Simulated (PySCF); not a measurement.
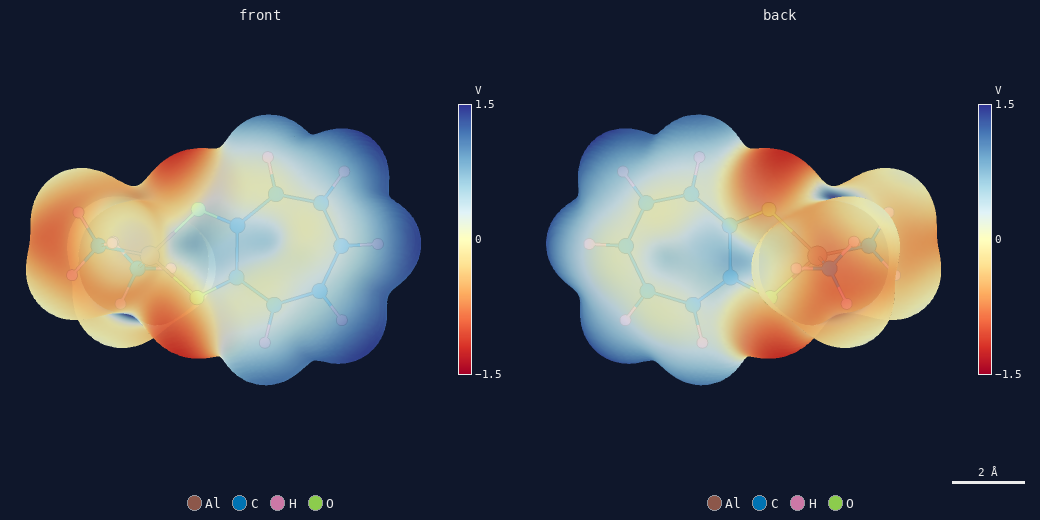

C9H11AlO2. The molecular electrostatic potential painted on the density surface at 0.002 e/bohr³, seen from the front and from behind; red is negative and blue positive.

Geometry: PBE0-D3(BJ)/def2-SVP.

Level of theory: PBE0/pcSseg-1 Al:pcSseg-2, SCF density, gas phase, non-relativistic (PySCF).

```yaml
atoms:
  - { symbol: Al, position_ang: [1.7027, 0.0145, 1.1762] }
  - { symbol: C, position_ang: [1.4404, -0.0051, 3.1169] }
  - { symbol: H, position_ang: [0.3776, 0.0922, 3.3944] }
  - { symbol: H, position_ang: [1.9852, 0.8149, 3.6146] }
  - { symbol: H, position_ang: [1.8083, -0.9456, 3.5619] }
  - { symbol: C, position_ang: [3.4723, 0.0431, 0.3406] }
  - { symbol: H, position_ang: [3.4202, -0.0817, -0.7537] }
  - { symbol: H, position_ang: [4.1238, -0.7567, 0.7316] }
  - { symbol: H, position_ang: [3.9914, 0.9974, 0.5353] }
  - { symbol: O, position_ang: [0.5506, 1.2559, 0.3511] }
  - { symbol: C, position_ang: [-0.4148, 0.7343, -0.3109] }
  - { symbol: C, position_ang: [-1.3574, 1.5598, -0.9469] }
  - { symbol: C, position_ang: [-2.4734, 1.2274, -1.7061] }
  - { symbol: C, position_ang: [-2.9762, -0.0245, -2.0562] }
  - { symbol: C, position_ang: [-2.4508, -1.2682, -1.7094] }
  - { symbol: C, position_ang: [-1.3295, -1.5813, -0.9508] }
  - { symbol: C, position_ang: [-0.4021, -0.7403, -0.3118] }
  - { symbol: O, position_ang: [0.5707, -1.2467, 0.3502] }
  - { symbol: H, position_ang: [-1.1532, 2.6239, -0.8004] }
  - { symbol: H, position_ang: [-3.0401, 2.0842, -2.0837] }
  - { symbol: H, position_ang: [-3.8808, -0.0320, -2.6690] }
  - { symbol: H, position_ang: [-3.0018, -2.1341, -2.0894] }
  - { symbol: H, position_ang: [-1.1058, -2.6417, -0.8064] }
```

### Describe the electrostatic potential map.

The most negative region (about −1.2 V) lies over O10 and O18, the most positive (about +1.4 V) over Al1, H20, H21 and H22.

### How polar is the molecule by this calculation?

Its dipole moment is 5.34 D.

Run time: the PBE0/pcSseg-1 Al:pcSseg-2 NMR shielding run behind this (23 atoms in its input) took 65 s on 2 threads of Intel Xeon Platinum 8488C, with a peak memory of 2.6 GiB. The host was shared with other jobs.
